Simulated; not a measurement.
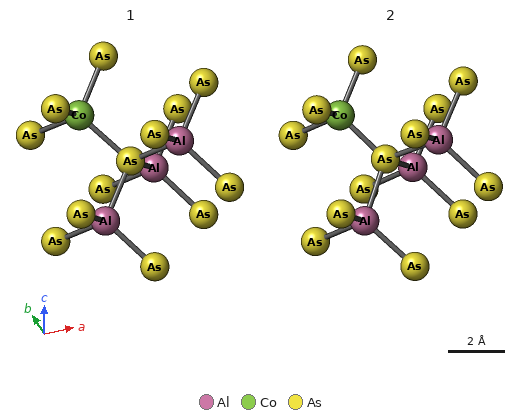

Two geometries of a defect cell of composition Al31CoAs32 (cell charge +1), drawn at one scale. One is the start of a relaxation, the other its converged end. The picture is a ball-and-stick view of the atoms within 4.2 Å of the atom that moves most (axes of the cell of the calculation (origin shifted)), seen from a free direction.

All numbers below come from DFT, PBEsol, PAW, plane waves. (plane-wave cutoff 420 eV; k-point mesh 1 × 1 × 1; mesh shifted by (0.25, 0.25, 0.25); collinear spin; atoms relaxed in a fixed cell; force threshold 0.03 eV/Å; at most 80 steps)

Which geometry has the lower energy?

Answer. Structure 2 is the relaxed one. The atoms of the start lie slightly off their symmetric places, so part of the fall in energy undoes that. Over 3 geometry steps the energy falls by 0.767 eV per cell of the calculation. The largest force component goes from 1.2 to 0.0073 eV/Å. The atom that moves furthest is an As atom (0.20 Å along [−2 1 1]). Largest moves by element: As 0.20 Å, Al 0.07 Å, Co 0.02 Å. The cell stays as it was. Near-neighbour distances that change, for instance: As–Co 2.494 → 2.294 Å, As–Co 2.460 → 2.294 Å, As–Co 2.436 → 2.293 Å, Al–As 2.435 → 2.521 Å. Bond angles that change, for instance: Al–As–Co 107.9° → 114.0°, Al–As–Al 110.7° → 105.6°, As–Al–As 108.9° → 112.2°.

Limits of the set-up: the cell is charged, on a uniform background, and energies carry no finite-size correction.

The PBEsol relaxation behind this (64 atoms in its input) took 12 s on one NVIDIA GB300 GPU, with 8 threads of Arm Neoverse V2. Launch command: `dft run in.yaml --threads 8 --pin off --max-ram 118750MiB --runs-dir r --events-out ev --progress --plain --backend cuda --devices 0,`. The host was shared with other jobs. The program was a development build.
